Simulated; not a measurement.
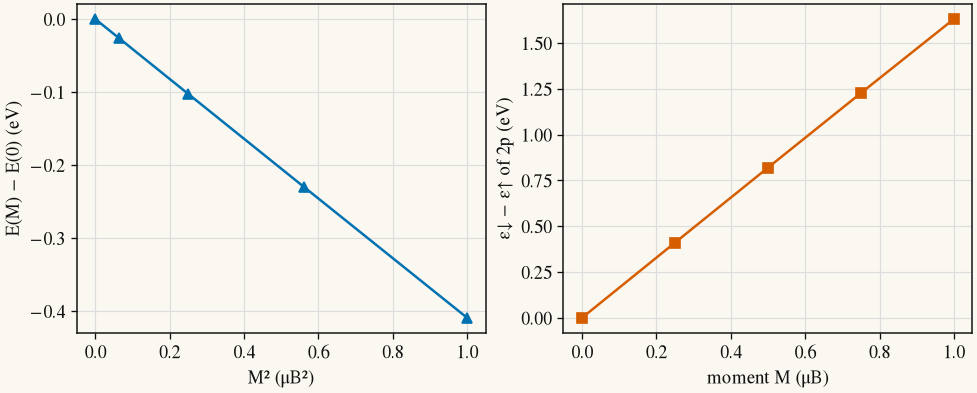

For F in [He] 2s2 2p5, the spin moment of the 2p shell is fixed at a series of values. All numbers are computed, not measured: scalar-relativistic Kohn-Sham, BLYP, spin-polarised, spherical densities, point nucleus (the in-house radial solver). The plot shows the energy and the exchange splitting.

Describe both curves.

Answer. The energy falls with the moment, to −0.409 eV at M = 1 μB, the largest moment run; with one electron or hole in the shell the exact energy would hardly depend on M, so most of the fall is the functional's fractional-spin error. A fit E = −I M²/4 gives an exchange integral I of about 1.6 eV, and the exchange splitting grows nearly in proportion to M, to 1.63 eV (1.6 eV per μB).

Run times: 5 timed runs behind this needed 0.09 s of wall time each, on one thread (processor not recorded).
